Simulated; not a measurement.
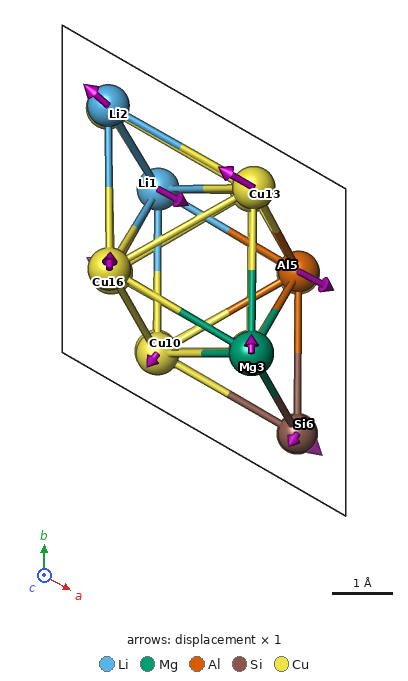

This is a relaxation of a crystal of Li2MgAl2Cu9Si2 (a generated structure, set up in P1) (coarse preliminary run). The starting structure is drawn; purple arrows show the displacements (the part carried along by the change of the cell is left out), at their true length.

A ball-and-stick model of the cell of the calculation, reduced to other axes, seen along the c axis. Lengths and directions refer to the drawn axes.

Case: elements placed on the hcp lattice at random.

Level of theory: DFT PBE, scalar-relativistic, plane waves, PAW.

The input:
```yaml
crystal:
  lattice:
    - [2.76959822, -4.7970848, 0.0]
    - [2.76959822, 4.7970848, 0.0]
    - [0.0, 0.0, 8.86271428]
  atoms:
    - { symbol: Li, position: [0.3301252207, 0.6618276656, 0.630036733] }
    - { symbol: Li, position: [0.6732526159, 0.8378490835, 0.8740200699] }
    - { symbol: Mg, position: [0.6633849425, 0.3325332601, 0.8783899102] }
    - { symbol: Al, position: [0.3370328443, 0.1709351188, 0.1267951585] }
    - { symbol: Al, position: [0.8309532616, 0.1664511317, 0.6249194188] }
    - { symbol: Si, position: [0.3370144775, 0.170678857, 0.6226964668] }
    - { symbol: Si, position: [0.331425982, 0.6619560877, 0.1245166179] }
    - { symbol: Cu, position: [0.8271406064, 0.1674062287, 0.1246589662] }
    - { symbol: Cu, position: [0.8379458053, 0.6685363706, 0.1242622545] }
    - { symbol: Cu, position: [0.8289924513, 0.6644255707, 0.6283577064] }
    - { symbol: Cu, position: [0.6714759567, 0.3376548772, 0.38139474] }
    - { symbol: Cu, position: [0.1606873134, 0.3317532859, 0.3800640884] }
    - { symbol: Cu, position: [0.1658330591, 0.3246043173, 0.8733865588] }
    - { symbol: Cu, position: [0.6677121248, 0.8399597502, 0.3754654671] }
    - { symbol: Cu, position: [0.1574936295, 0.8273445297, 0.3768381316] }
    - { symbol: Cu, position: [0.1723803439, 0.8340664453, 0.8774808938] }
  symmetry: { detect: false }
basis:
  ecutwfc: 420
kpoints:
  mp_grid: { grid: [3, 3, 2], shift: [0.0, 0.0, 0.5] }
hamiltonian:
  xc: pbe
scf:
  occupations: { method: gaussian, width: 0.1 }
  lower_state_search: "off"
output:
  forces: true
  stress: true
  eigenvalues: true
relax:
  adjacent_minimum: "off"
  f_tol: 0.04
  max_steps: 50
  cell: { stress_tol: 0.3 }
```

Run as
```bash
dft run input.yaml --threads 4 --pin off --max-ram 9216MiB --backend cpu --events-out ev --progress --plain --runs-dir out
```

### Describe the change and its energy.

The energy falls by 144 meV per atom in 17 accepted moves (19 points after the start). The largest force component goes from 0.84 to 0.014 eV/Å. The pressure goes from −9.73 to 0.04 GPa. The SCF was repeated twice at an unchanged geometry on a basis and grid sized afresh for the cell, which shifted the energy by 0.8 meV per atom at most. The atom that moves furthest relative to the cell is Al5 (0.78 Å along [3 0 −1]). Largest moves by element: Al 0.78 Å, Cu 0.76 Å, Li 0.65 Å, Mg 0.35 Å, Si 0.31 Å. Cell: a 5.539 → 5.194 Å (−6.2 %), b 5.539 → 4.998 Å (−9.8 %), c 8.863 → 8.347 Å (−5.8 %), α 90.0° → 85.2°, β 90.0° → 98.1°, γ 120.0° → 104.6°. Volume −11.9 %. Near-neighbour distances that change, for instance: Al5–Cu15 3.908 → 2.560 Å, Cu8–Cu15 3.913 → 2.619 Å, Cu9–Cu13 3.917 → 2.631 Å, Al4–Cu14 3.894 → 2.619 Å. New bonds form, among them: Al5–Cu15 (3.91 → 2.56 Å), Cu8–Cu15 (3.91 → 2.62 Å), Cu9–Cu13 (3.92 → 2.63 Å), Li1–Mg3 (3.88 → 2.69 Å). The space group stays P1 (No. 1). Cost: 3.6 min on 4 threads of Arm Neoverse V2, with other jobs on the host, peak memory 0.97 GiB.

Limits of the set-up: the k-point mesh is coarse for a cell with partly filled bands.
